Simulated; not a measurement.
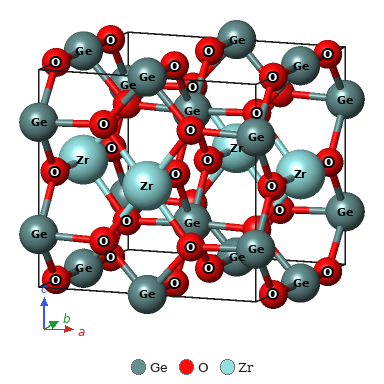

System: ZrGe₃O₈, space group Cmmm (No. 65) (cell built by us, not taken from a database). The picture shows the conventional cell.

Starting cell:
```cif
data_structure
_symmetry_space_group_name_H-M 'P 1'
_symmetry_Int_Tables_number 1
_cell_length_a 4.5396
_cell_length_b 4.5396
_cell_length_c 5.9835
_cell_angle_alpha 90.000
_cell_angle_beta 90.000
_cell_angle_gamma 88.728
_cell_volume 123.28
loop_
_atom_site_label
_atom_site_type_symbol
_atom_site_fract_x
_atom_site_fract_y
_atom_site_fract_z
_atom_site_occupancy
Ge1 Ge 0.50000 0.50000 0.00000 1
Ge2 Ge 0.00000 0.00000 0.75805 1
O1 O 0.19563 0.19563 0.00000 1
O2 O 0.80437 0.80437 0.00000 1
O3 O 0.70123 0.29877 0.76838 1
O4 O 0.29877 0.70123 0.76838 1
Zr1 Zr 0.50000 0.50000 0.50000 1
Ge3 Ge 0.00000 0.00000 0.24195 1
O5 O 0.18056 0.18056 0.50000 1
O6 O 0.81944 0.81944 0.50000 1
O7 O 0.70123 0.29877 0.23162 1
O8 O 0.29877 0.70123 0.23162 1
```

Method: perturbation theory at the zone centre of a relaxed insulator, optical modes (intensities summed over a level), dielectric tensors and Born charges, a negative frequency is imaginary, spin-unpolarised plane waves. Level: PBEsol.

- periodic directions: 3
- potentials: PAW
- wave cutoff: 420 eV
- k mesh: 4×4×4

Describe the result: the infrared spectrum of the zone-centre phonons.

The strongest infrared line is at 391.8 cm⁻¹, followed by 224.1 (55 % of it), 542.0 (41 % of it) and 617.6 (33 % of it).

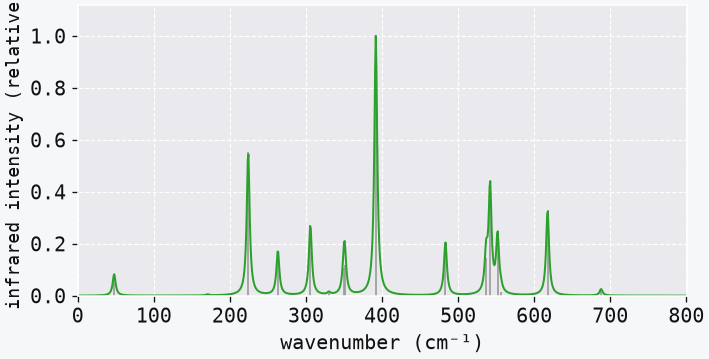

Lines are broadened by Lorentzians of 4.6 cm⁻¹ full width; the spectrum is scaled to its strongest line. These are zero-field (TO) frequencies; inactive modes don't show.

Keep in mind: empty bands loosely converged; field response not settled on the k mesh; reference bands not vouched for.

The PBEsol phonon run behind this took 68 s (wall time) on one NVIDIA H100 GPU, with 2 threads of AMD EPYC 7R13 (Zen 3). The host was shared, so the time is rough. The program was a development build.
